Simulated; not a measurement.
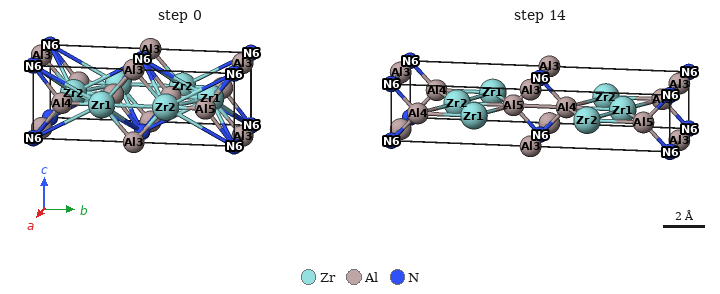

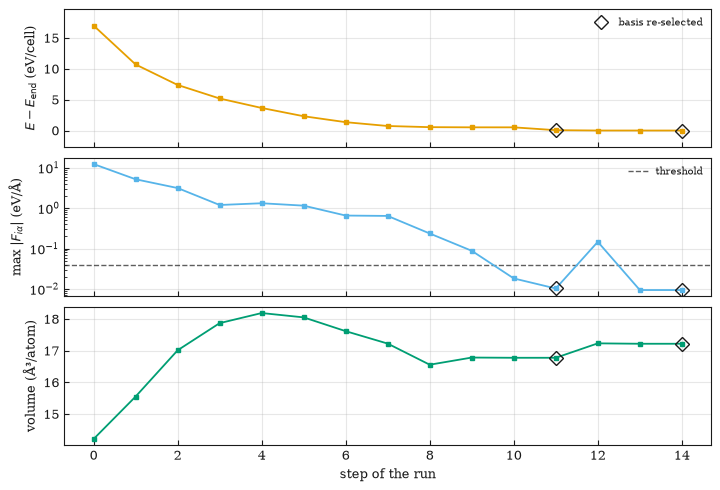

First and last geometry of a relaxation of a crystal of Zr2Al3N (a generated structure, set up in Cmmm) (coarse preliminary run), with the history of the run. The picture is a ball-and-stick view of the conventional cell (2 times the calculation's cell), seen slightly off an axis. Lengths and directions refer to the drawn axes.

All numbers below come from DFT PBE, scalar-relativistic, plane waves, PAW.

Input file:
```yaml
crystal:
  lattice:
    - [2.32916432, -5.00757243, 0.0]
    - [2.32916432, 5.00757243, 0.0]
    - [0.0, 0.0, 3.65552739]
  atoms:
    - { symbol: Zr, position: [0.6595, 0.3405, 0.5] }
    - { symbol: Zr, position: [0.3405, 0.6595, 0.5] }
    - { symbol: Al, position: [0.5, 0.5, 0.0] }
    - { symbol: Al, position: [0.85689999, 0.14310001, 0.5] }
    - { symbol: Al, position: [0.14310001, 0.85689999, 0.5] }
    - { symbol: "N", position: [0.0, 0.0, 0.0] }
basis:
  ecutwfc: 420
kpoints:
  mp_grid: { grid: [4, 4, 6] }
hamiltonian:
  xc: pbe
scf:
  occupations: { method: gaussian, width: 0.1 }
  lower_state_search: "off"
output:
  forces: true
  stress: true
  eigenvalues: true
relax:
  adjacent_minimum: "off"
  f_tol: 0.04
  max_steps: 70
  cell: { stress_tol: 0.4 }
```

Launched with:
```bash
dft run input.yaml --threads 1 --pin off --max-ram 2560MiB --backend cpu --events-out ev --progress --plain --runs-dir out
```

Q: Did the run converge, and what did it change?

A: It converged. The largest moves relative to the cell, 0.66 Å, are those of Al4 and Al5. Al5 goes along +b. Largest moves by element: Al 0.66 Å, Zr 0.60 Å. N stays in place. The drawn cell changes as follows: a 4.658 → 5.219 Å (+12.0 %), b 10.015 → 13.892 Å (+38.7 %), c 3.656 → 2.850 Å (−22.0 %); the volume changes by +21.2 %. Near-neighbour distances that change, for instance: Zr1–Zr2 3.195 → 5.640 Å, Zr1–Al4 1.977 → 2.803 Å, Zr1–Zr1 3.656 → 2.850 Å, Zr1–N6 3.364 → 4.098 Å. Bonds break: Zr1–Al3 (2.43 → 3.16 Å), Zr1–Zr2 (3.19 → 5.64 Å), Zr2–Al3 (2.43 → 3.16 Å). Among the angles between lasting bonds that change: Al5–Zr1–Al5 171.9° → 120.3°, Zr1–Al5–Zr1 171.9° → 120.3°, Zr2–Zr1–Al5 146.1° → 176.8°. The space group stays Cmmm (No. 65). Over 12 accepted moves (14 points after the start) the energy falls by 17.008 eV per cell of the calculation. The largest force component goes from 12 to 0.0094 eV/Å. Pressure: 63.90 GPa at the start and 0.00 GPa at the end. The SCF was repeated twice at an unchanged geometry on a basis and grid sized afresh for the cell, which shifted the energy by 0.458 eV per cell of the calculation at most. Cost: 70 s on 1 thread of Arm Neoverse V2, on a shared host, peak memory 0.4 GiB.

```csv
step,"E − E(0), meV/atom","largest force component, eV/Å","pressure, GPa","volume, Å³/atom",note
0,0.00,12.2816,63.90,14.212,
1,-1050.51,5.1647,38.75,15.552,
2,-1604.02,3.1340,20.81,17.013,
3,-1969.46,1.1939,10.23,17.870,
4,-2225.30,1.3190,4.02,18.188,
5,-2448.51,1.1509,0.80,18.052,
6,-2608.97,0.6548,0.38,17.617,
7,-2712.27,0.6409,-0.75,17.224,
8,-2743.58,0.2360,0.57,16.558,
9,-2748.24,0.0881,-0.10,16.784,
10,-2748.46,0.0183,-0.12,16.777,
11,-2824.84,0.0103,3.15,16.777,"same geometry, new basis"
12,-2834.07,0.1468,-0.17,17.232,
13,-2834.26,0.0094,-0.01,17.219,
14,-2834.72,0.0094,0.00,17.219,"same geometry, new basis"
```
